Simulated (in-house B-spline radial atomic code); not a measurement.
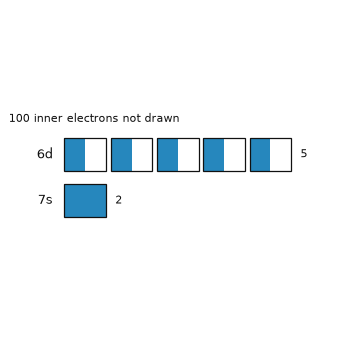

Fig. 1: The outer shells as the input fills them: a box for each of the 2l + 1 orbitals, shaded by the share of the shell that is filled, with the electron count at the right.

**Cn⁵⁺: RPA and GW calculation**

- system: Cn⁵⁺, configuration [Rn] 5f14 6d5 7s2.
- method: RPA, second-order and SOSEX correlation energies and G0W0 (contour deformation) on a scalar-relativistic (spin-free one-electron X2C) mean field, all electrons, B-spline basis (in-house B-spline radial atomic code)

### Input
```
Z = 112
electrons = 107.0
configuration = [Rn] 5f14 6d5 7s2
hamiltonian = x2c
method = hse06
lmax = 9
frozen_shells = 0
rms_radius = 6.071585889341805
spin_polarised = True
box_radius = 10.43
intervals = 66
```

Hardware: 1 thread of Intel Xeon @ 2.50GHz (Skylake/Cascade Lake), 16 GiB of memory available, shared host.

Launched within a batch (the task file carries these settings):
```bash
python <driver script> task.json out
```

The program writes its results to a structured record and prints no log; tables and figures of this report are taken from that record.

### Outcome

| quantity | value |
| --- | --- |
| outcome | refused by the program |

### What went wrong

The program refused the input; the driver noted: an empty level lies below or at an occupied one.

Cost: the run behind this lasted 1.8 s of wall time on one thread of Intel Xeon Platinum 8259CL (Skylake/Cascade Lake). The machine was shared, so the time is rough.
